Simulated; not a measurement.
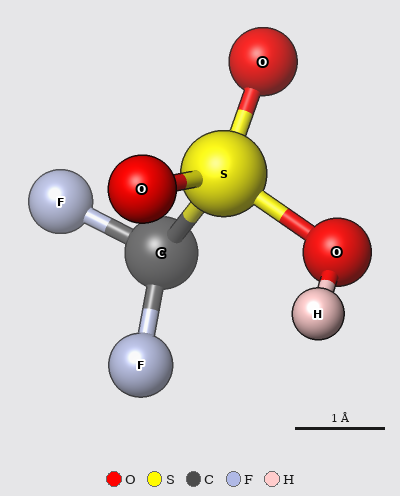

*The structure as given in the input (ball-and-stick view, seen at a tilt).*

Bond lengths as drawn: C–F 1.32 to 1.33 Å, C–S 1.85 Å, H–O 0.97 Å and O–S 1.41 to 1.58 Å.

# Geometry relaxation of CHF₂O₃S

System: CHF₂O₃S, multiplicity 2.
Method: r2SCAN/def2-SVP, UKS.

What the program printed:
```
The last accepted step is kept in runs//last_step.txt (removed where the run ends without a failure and the disk answers)
Functional definition: r2SCAN
  name "r2SCAN"
  parameter k0 = 0.174
  parameter k1 = 0.065
  parameter a1 = 4.9479
  exchange = r2scan_x(k0 = k0, k1 = k1, a1 = a1)
  correlation = r2scan_c
1146 factors; their error is unknown
mean field evaluation 1: about -23428.1504 eV, gradient 5.8e1 eV
mean field evaluation 2: about -23375.2749 eV, gradient 1.3e2 eV
mean field evaluation 4: about -23439.3387 eV, gradient 8.0e0 eV
mean field evaluation 8: about -23439.5731 eV, gradient 3.1e-1 eV
mean field evaluation 16: about -23439.5113 eV, gradient 1.3e-3 eV
mean field -23439.51133004 eV, -861.3861535077 hartree, gradient 3.1e-5 eV, S^2 0.753456; 0 other end points of the search recorded, 0 dependent functions left out
the calculation of the forces begins
reference -23439.51133538 eV, -861.3861537038 hartree; 33, 32 occupied and 74, 75 virtual orbitals, 1146 factors
relax step   1: F+E_penalty+E_count = -23439.51133004 eV  Δ(F+E_penalty+E_count) = +0.000e0 eV  max|allowed force component| = 2.031e0 eV/Å  Δτ_max = 0.0000 Å  (36 SCF iters, accepted)
these checks for a lower state are left out or cut short: starts, cluster_reference, orbital_swaps, neighbouring_geometries, increment
1146 factors; their error is unknown
mean field -23439.62898286 eV, -861.3904771689 hartree, gradient 1.6e-5 eV, S^2 0.753793; 0 other end points of the search recorded, 0 dependent functions left out
[... from here on the field's lines of each further geometry are left out, up to the last ...]
relax step   2: F+E_penalty+E_count = -23439.62898286 eV  Δ(F+E_penalty+E_count) = -1.177e-1 eV  max|allowed force component| = 1.036e0 eV/Å  Δτ_max = 0.0526 Å  (37 SCF iters, accepted)
relax step   3: F+E_penalty+E_count = -23439.67107550 eV  Δ(F+E_penalty+E_count) = -4.209e-2 eV  max|allowed force component| = 3.134e-1 eV/Å  Δτ_max = 0.0344 Å  (37 SCF iters, accepted)
relax step   4: F+E_penalty+E_count = -23439.67577595 eV  Δ(F+E_penalty+E_count) = -4.700e-3 eV  max|allowed force component| = 1.585e-1 eV/Å  Δτ_max = 0.0138 Å  (39 SCF iters, accepted)
relax step   5: F+E_penalty+E_count = -23439.67764731 eV  Δ(F+E_penalty+E_count) = -1.871e-3 eV  max|allowed force component| = 6.584e-2 eV/Å  Δτ_max = 0.0163 Å  (38 SCF iters, accepted)
relax step   6: F+E_penalty+E_count = -23439.67818732 eV  Δ(F+E_penalty+E_count) = -5.400e-4 eV  max|allowed force component| = 8.759e-2 eV/Å  Δτ_max = 0.0212 Å  (37 SCF iters, accepted)
relax step   7: F+E_penalty+E_count = -23439.67984683 eV  Δ(F+E_penalty+E_count) = -1.660e-3 eV  max|allowed force component| = 3.066e-2 eV/Å  Δτ_max = 0.0347 Å  (37 SCF iters, accepted)
relax step   8: F+E_penalty+E_count = -23439.68110153 eV  Δ(F+E_penalty+E_count) = -1.255e-3 eV  max|allowed force component| = 6.530e-2 eV/Å  Δτ_max = 0.0558 Å  (38 SCF iters, accepted)
relax step   9: F+E_penalty+E_count = -23439.68176791 eV  Δ(F+E_penalty+E_count) = -6.664e-4 eV  max|allowed force component| = 4.839e-2 eV/Å  Δτ_max = 0.0227 Å  (37 SCF iters, accepted)
relax step  10: F+E_penalty+E_count = -23439.68212326 eV  Δ(F+E_penalty+E_count) = -3.553e-4 eV  max|allowed force component| = 6.748e-2 eV/Å  Δτ_max = 0.0409 Å  (37 SCF iters, accepted)
relax step  11: F+E_penalty+E_count = -23439.68229325 eV  Δ(F+E_penalty+E_count) = -1.700e-4 eV  max|allowed force component| = 2.755e-2 eV/Å  Δτ_max = 0.0034 Å  (39 SCF iters, accepted)
relax step  12: F+E_penalty+E_count = -23439.68230877 eV  Δ(F+E_penalty+E_count) = -1.552e-5 eV  max|allowed force component| = 1.983e-2 eV/Å  Δτ_max = 0.0035 Å  (31 SCF iters, accepted)
relax step  13: F+E_penalty+E_count = -23439.68230389 eV  Δ(F+E_penalty+E_count) = +4.882e-6 eV  max|allowed force component| = 3.839e-2 eV/Å  Δτ_max = 0.0032 Å  (31 SCF iters, rejected (line search))
the calculation of the forces begins
reference -23439.68233345 eV, -861.3924377670 hartree; 33, 32 occupied and 74, 75 virtual orbitals, 1146 factors
relax step  14: F+E_penalty+E_count = -23439.68232810 eV  Δ(F+E_penalty+E_count) = -1.933e-5 eV  max|allowed force component| = 1.379e-3 eV/Å  Δτ_max = 0.0015 Å  (30 SCF iters, accepted)
1146 factors; their error is unknown
mean field evaluation 128: about -23439.6823 eV, gradient 8.0e-5 eV
```

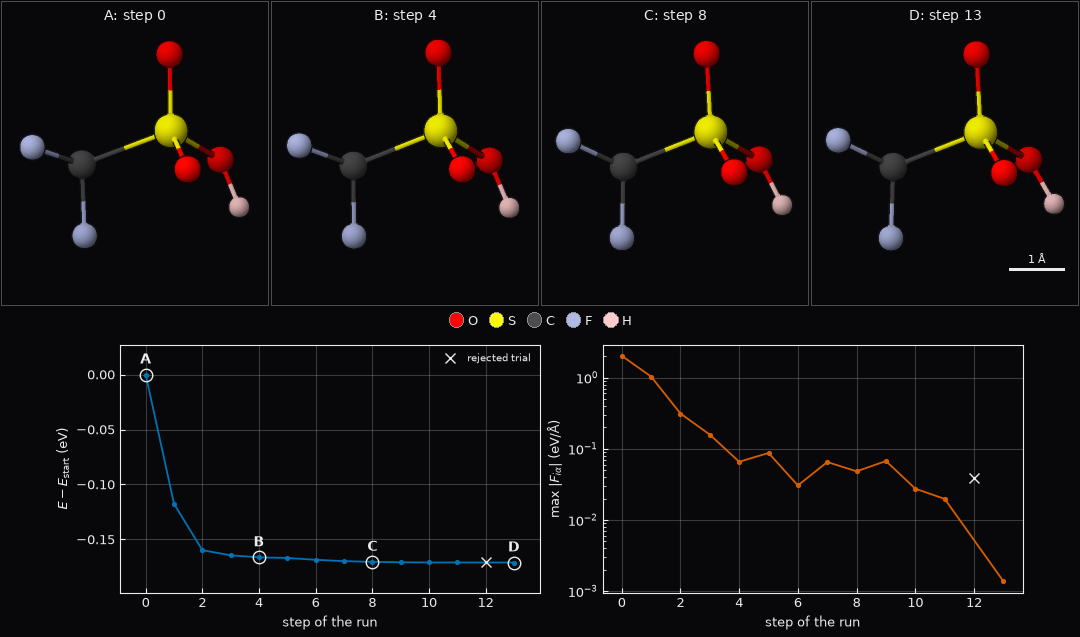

*Frames of the relaxation (ball-and-stick view, seen at a tilt) above the curves, on which the letters mark them (the first geometry is step 0 here and step 1 in the log).*

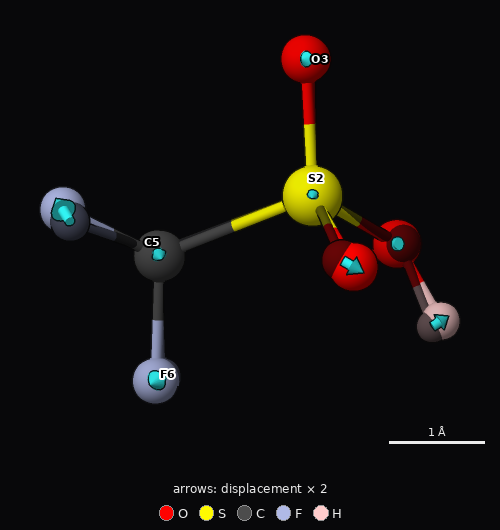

*Start (faint) and end (solid) with the displacements as teal arrows, magnified 2 times (ball-and-stick view, seen at a tilt). The two geometries are laid on each other by the best rigid fit.*

F7 moves most after the best rigid fit: 0.23 Å. By element the largest moves are F 0.23 Å, O 0.14 Å, H 0.11 Å, C 0.07 Å, S 0.04 Å. Among the contacts that change: S2–O4 1.577 → 1.626 Å, O1–S2 1.422 → 1.459 Å, S2–O3 1.414 → 1.444 Å, S2–C5 1.848 → 1.820 Å. Among the angles that change: S2–C5–F6 109.4° → 113.2°, F6–C5–F7 109.4° → 112.1°, O1–S2–C5 106.8° → 109.5°. Over 13 geometry steps the energy falls by 0.171 eV. Largest force component: 2 eV/Å at the start, 0.0014 eV/Å at the end. The line search rejected the trial step at point 12 (counted from 0) and went back. (Atoms are counted from 1 in the order of the input.)

```
mean field -23439.68232810 eV, -861.3924375704 hartree, gradient 1.8e-5 eV, S^2 0.754019; 1 other end points of the search recorded, 0 dependent functions left out
the calculation of the forces begins
reference -23439.68233345 eV, -861.3924377670 hartree; 33, 32 occupied and 74, 75 virtual orbitals, 1146 factors
Total energy: -23439.68233345 eV, -861.3924377670 hartree
Atom 0 at     1.459301    -0.606812     1.121323 Å, force    -0.001379    -0.000862     0.000021 eV/Å
Atom 1 at     0.329002    -0.755937     0.211075 Å, force     0.000125     0.000954     0.000309 eV/Å
Atom 2 at     0.211741    -1.810563    -0.768795 Å, force     0.000452    -0.000130    -0.000917 eV/Å
Atom 3 at    -1.030783    -0.751148     1.103465 Å, force     0.001289    -0.000116     0.000639 eV/Å
Atom 4 at     0.051831     0.810223    -0.672974 Å, force    -0.000361    -0.000804    -0.000710 eV/Å
Atom 5 at     0.042946     1.862937     0.123250 Å, force     0.000061     0.000791    -0.000105 eV/Å
Atom 6 at     0.848970     0.977414    -1.703802 Å, force     0.000217     0.000097    -0.000001 eV/Å
Atom 7 at    -0.792098    -0.449934     1.998749 Å, force    -0.000403     0.000068     0.000765 eV/Å
Dipole moment:    -0.251750     0.368697     0.320798 e Å
```

Trajectory as extended XYZ (Å, eV, eV/Å), 14 frames, from step=1 to step=14:
```
8
Properties=species:S:1:pos:R:3:forces:R:3 step=1 energy=-23439.51133
O     1.4629   -0.5819    0.9857    2.0311   0.3680   1.4776
S     0.2985   -0.7789    0.1944   -0.8879   1.2422  -1.1990
O     0.1445   -1.8377   -0.7300   -0.2308  -1.7411  -1.4260
O    -0.9727   -0.7780    1.1281   -1.1898  -0.0849   0.6918
C     0.0031    0.7967   -0.7252    0.8591  -0.0640   0.6259
F    -0.0766    1.8017    0.1382   -0.3667   0.1421  -0.0700
F     1.0144    1.0041   -1.5475   -0.2378   0.0063  -0.3467
H    -0.7532   -0.3500    1.9686    0.0227   0.1315   0.2465
8
Properties=species:S:1:pos:R:3:forces:R:3 step=2 energy=-23439.62898
O     1.4799   -0.6130    1.0111    1.0361   0.0851   0.8354
S     0.3067   -0.7909    0.1977   -0.0935   0.9056  -0.7362
O     0.1426   -1.8557   -0.7404   -0.1588  -0.7647  -0.6925
O    -0.9830   -0.7759    1.1324   -0.7713  -0.0099   0.4274
C     0.0425    0.7965   -0.7002    0.2555   0.1506   0.0763
F    -0.0977    1.8337    0.1198   -0.0630  -0.2655  -0.0856
F     0.9942    1.0322   -1.5871   -0.2489  -0.1515   0.1133
H    -0.7642   -0.3506    1.9790    0.0438   0.0503   0.0619
8
Properties=species:S:1:pos:R:3:forces:R:3 step=3 energy=-23439.67108
O     1.5017   -0.6283    1.0330   -0.0432  -0.0480   0.0506
S     0.3196   -0.7881    0.1932    0.3134   0.2110  -0.1649
O     0.1465   -1.8598   -0.7576   -0.0179   0.0008  -0.0252
O    -0.9944   -0.7612    1.1299   -0.2779  -0.0024   0.1487
C     0.0504    0.7927   -0.6914    0.1242   0.1114  -0.0215
F    -0.1037    1.8250    0.1273    0.0152  -0.1896  -0.0862
F     0.9744    1.0336   -1.6017   -0.1755  -0.0791   0.1323
H    -0.7737   -0.3378    1.9795    0.0616  -0.0040  -0.0338
8
Properties=species:S:1:pos:R:3:forces:R:3 step=4 energy=-23439.67578
O     1.5031   -0.6336    1.0424   -0.1142  -0.0344  -0.0222
S     0.3254   -0.7843    0.1923    0.1585   0.0314  -0.0121
O     0.1516   -1.8549   -0.7622    0.0102   0.0728   0.0413
O    -1.0000   -0.7557    1.1283   -0.0824   0.0009   0.0229
C     0.0530    0.7907   -0.6885    0.0347   0.0381  -0.0186
F    -0.1006    1.8191    0.1301    0.0188  -0.0669  -0.0359
F     0.9628    1.0312   -1.6087   -0.0792  -0.0326   0.0535
H    -0.7744   -0.3364    1.9787    0.0536  -0.0093  -0.0290
8
Properties=species:S:1:pos:R:3:forces:R:3 step=5 energy=-23439.67765
O     1.4994   -0.6377    1.0536   -0.0658  -0.0077  -0.0096
S     0.3292   -0.7808    0.1934    0.0135  -0.0384   0.0377
O     0.1578   -1.8482   -0.7645    0.0221   0.0424   0.0156
O    -1.0043   -0.7522    1.1248    0.0137   0.0100  -0.0181
C     0.0541    0.7899   -0.6856   -0.0225  -0.0144  -0.0078
F    -0.0930    1.8178    0.1314    0.0164   0.0196   0.0061
F     0.9496    1.0270   -1.6173   -0.0046  -0.0002  -0.0149
H    -0.7719   -0.3397    1.9765    0.0272  -0.0111  -0.0090
8
Properties=species:S:1:pos:R:3:forces:R:3 step=6 energy=-23439.67819
O     1.4939   -0.6321    1.0596   -0.0626  -0.0202  -0.0026
S     0.3269   -0.7800    0.1957    0.0876   0.0533   0.0434
O     0.1685   -1.8407   -0.7707   -0.0220  -0.0180   0.0167
O    -1.0064   -0.7602    1.1262   -0.0109   0.0046  -0.0221
C     0.0515    0.7915   -0.6822   -0.0428  -0.0464   0.0046
F    -0.0724    1.8228    0.1326   -0.0063   0.0529   0.0508
F     0.9360    1.0173   -1.6256    0.0295   0.0008  -0.0656
H    -0.7771   -0.3424    1.9766    0.0275  -0.0270  -0.0253
8
Properties=species:S:1:pos:R:3:forces:R:3 step=7 energy=-23439.67985
O     1.4843   -0.6324    1.0795   -0.0186   0.0089  -0.0036
S     0.3295   -0.7752    0.1997    0.0152  -0.0080   0.0307
O     0.1822   -1.8318   -0.7733   -0.0156  -0.0128   0.0147
O    -1.0119   -0.7616    1.1203    0.0228   0.0184  -0.0261
C     0.0504    0.7943   -0.6774   -0.0051  -0.0025   0.0001
F    -0.0460    1.8311    0.1353    0.0051   0.0212   0.0113
F     0.9105    1.0076   -1.6470   -0.0008   0.0052  -0.0201
H    -0.7780   -0.3558    1.9752   -0.0030  -0.0304  -0.0068
8
Properties=species:S:1:pos:R:3:forces:R:3 step=8 energy=-23439.68110
O     1.4703   -0.6258    1.1072    0.0049   0.0247  -0.0101
S     0.3318   -0.7674    0.2065   -0.0120  -0.0348   0.0030
O     0.2022   -1.8199   -0.7738   -0.0068  -0.0017   0.0091
O    -1.0210   -0.7638    1.1105    0.0391   0.0357   0.0026
C     0.0507    0.8012   -0.6710    0.0291   0.0514  -0.0202
F     0.0026    1.8471    0.1359    0.0174  -0.0384  -0.0411
F     0.8697    0.9929   -1.6821   -0.0423  -0.0036   0.0653
H    -0.7855   -0.3882    1.9789   -0.0292  -0.0333  -0.0086
8
Properties=species:S:1:pos:R:3:forces:R:3 step=9 energy=-23439.68177
O     1.4659   -0.6171    1.1131    0.0145   0.0190  -0.0009
S     0.3315   -0.7629    0.2083   -0.0341  -0.0320  -0.0106
O     0.2069   -1.8164   -0.7716    0.0042  -0.0046  -0.0013
O    -1.0246   -0.7612    1.1065    0.0252   0.0308   0.0334
C     0.0495    0.8048   -0.6714    0.0484   0.0445   0.0001
F     0.0221    1.8526    0.1337    0.0038  -0.0326  -0.0428
F     0.8591    0.9860   -1.6914   -0.0369   0.0026   0.0438
H    -0.7895   -0.4096    1.9851   -0.0250  -0.0276  -0.0217
8
Properties=species:S:1:pos:R:3:forces:R:3 step=10 energy=-23439.68212
O     1.4600   -0.6056    1.1208    0.0022  -0.0131   0.0092
S     0.3295   -0.7569    0.2115   -0.0018   0.0199  -0.0064
O     0.2112   -1.8114   -0.7685    0.0089   0.0057   0.0000
O    -1.0308   -0.7557    1.1036    0.0267   0.0329   0.0582
C     0.0544    0.8106   -0.6718   -0.0378   0.0020  -0.0128
F     0.0450    1.8641    0.1240    0.0138  -0.0185  -0.0074
F     0.8468    0.9787   -1.7064    0.0003  -0.0074   0.0268
H    -0.7953   -0.4476    1.9990   -0.0123  -0.0214  -0.0675
8
Properties=species:S:1:pos:R:3:forces:R:3 step=11 energy=-23439.68229
O     1.4595   -0.6045    1.1214   -0.0027  -0.0065  -0.0023
S     0.3295   -0.7560    0.2112   -0.0107   0.0033  -0.0002
O     0.2125   -1.8104   -0.7690    0.0082  -0.0012   0.0003
O    -1.0307   -0.7545    1.1030    0.0072   0.0106   0.0275
C     0.0510    0.8105   -0.6721    0.0130   0.0051   0.0008
F     0.0476    1.8629    0.1250   -0.0043  -0.0034  -0.0054
F     0.8462    0.9764   -1.7049   -0.0062   0.0007   0.0027
H    -0.7947   -0.4481    1.9978   -0.0045  -0.0085  -0.0234
8
Properties=species:S:1:pos:R:3:forces:R:3 step=12 energy=-23439.68231
O     1.4591   -0.6065    1.1207   -0.0060   0.0059   0.0012
S     0.3285   -0.7557    0.2108    0.0198  -0.0190   0.0050
O     0.2128   -1.8113   -0.7683   -0.0091   0.0110  -0.0017
O    -1.0310   -0.7516    1.1035   -0.0026   0.0017  -0.0015
C     0.0516    0.8106   -0.6728    0.0029  -0.0019  -0.0110
F     0.0443    1.8628    0.1239   -0.0013   0.0046   0.0018
F     0.8484    0.9776   -1.7042   -0.0048  -0.0019   0.0064
H    -0.7927   -0.4497    1.9987    0.0011  -0.0003  -0.0003
8
Properties=species:S:1:pos:R:3:forces:R:3 step=13 energy=-23439.68230 accepted=F
O     1.4595   -0.6072    1.1208    0.0118  -0.0014   0.0062
S     0.3295   -0.7561    0.2106   -0.0384   0.0078   0.0191
O     0.2112   -1.8111   -0.7687    0.0022  -0.0043  -0.0058
O    -1.0311   -0.7498    1.1038    0.0195  -0.0061  -0.0263
C     0.0521    0.8100   -0.6734   -0.0031   0.0002   0.0022
F     0.0412    1.8626    0.1231    0.0011  -0.0019  -0.0018
F     0.8502    0.9780   -1.7031    0.0030   0.0016  -0.0041
H    -0.7916   -0.4502    1.9992    0.0038   0.0041   0.0104
8
Properties=species:S:1:pos:R:3:forces:R:3 step=14 energy=-23439.68233
O     1.4593   -0.6068    1.1213   -0.0014  -0.0009   0.0000
S     0.3290   -0.7559    0.2111    0.0001   0.0010   0.0003
O     0.2117   -1.8106   -0.7688    0.0005  -0.0001  -0.0009
O    -1.0308   -0.7511    1.1035    0.0013  -0.0001   0.0006
C     0.0518    0.8102   -0.6730   -0.0004  -0.0008  -0.0007
F     0.0429    1.8629    0.1232    0.0001   0.0008  -0.0001
F     0.8490    0.9774   -1.7038    0.0002   0.0001   0.0000
H    -0.7921   -0.4499    1.9987   -0.0004   0.0001   0.0008
```

This output came from the following input.

Input:
```yaml
crystal:
  periodic: [false, false, false]
  atoms:
    - {symbol: O, position_ang: [1.462890, -0.581870, 0.985740]}
    - {symbol: S, position_ang: [0.298500, -0.778940, 0.194370]}
    - {symbol: O, position_ang: [0.144480, -1.837650, -0.729970]}
    - {symbol: O, position_ang: [-0.972740, -0.777950, 1.128120]}
    - {symbol: C, position_ang: [0.003130, 0.796730, -0.725230]}
    - {symbol: F, position_ang: [-0.076560, 1.801740, 0.138180]}
    - {symbol: F, position_ang: [1.014380, 1.004120, -1.547510]}
    - {symbol: H, position_ang: [-0.753170, -0.350000, 1.968590]}
basis:
  gaussian:
    orbitals: def2-SVP
magnetization:
  spin_polarized: true
  initial_magnetization: 1
hamiltonian:
  xc: r2scan
relax: {}
```

Command:
```bash
dft run in.yaml --threads 8 --pin off --max-ram 17400MiB --events-out events.jsonl --progress --plain --runs-dir runs
```

Summary:

| quantity | value |
| --- | --- |
| outcome | converged |
| total energy | −861.392438 hartree |
| basis functions | 107 |
| largest force | 0.002 eV/Å |
| ⟨S²⟩ | 0.754 |
| SCF solution under orbital rotations | stable |
| dipole moment | 2.64 D |
| hardware | 8 threads of Arm Neoverse V2, 24 GiB of memory available, shared host |
| wall time | 35 s (CPU time 4.3 min) |
| peak memory | 0.28 GiB |
